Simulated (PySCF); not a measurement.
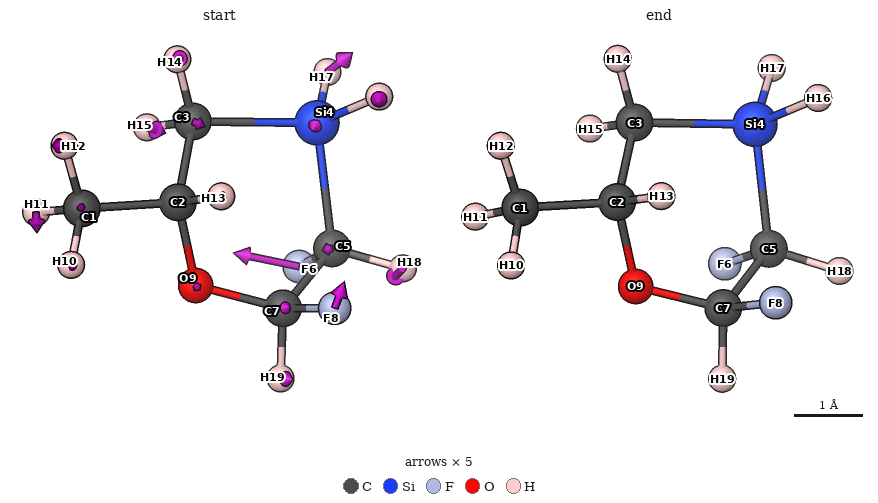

The structure of C$_{5}$H$_{10}$F$_{2}$OSi before (left) and after (right) a relaxation, at one scale. The purple arrows give the displacements, 5 times their true length.

The picture is a ball-and-stick view, seen at a tilt.

The start comes from GFN2-xTB. Its atoms were then displaced at random by about 0.01 Å.

Method: PySCF, PBE0-D3(BJ)/def2-SVP geometry optimisation, gas phase. 

Q: What changed between the two?

A: Over 5 geometry steps the energy falls by 3.38 kcal/mol. F6 moves most after the best rigid fit: 0.21 Å. Largest moves by element: F 0.21 Å, H 0.13 Å, Si 0.05 Å, C 0.04 Å, O 0.02 Å. Among the contacts that change: C3–Si4 1.951 → 1.882 Å, Si4–H17 1.458 → 1.491 Å, C1–H10 1.068 → 1.099 Å, C3–H15 1.078 → 1.104 Å. Among the angles between lasting bonds that change: H16–Si4–H17 114.6° → 110.0°, Si4–C5–H18 112.0° → 114.2°.

Run time: the PBE0-D3(BJ)/def2-SVP geometry optimisation behind this (19 atoms in its input) needed 3 min (wall time) on one thread of Arm Neoverse N1, with a peak memory of 0.76 GiB. The host was shared with other jobs.
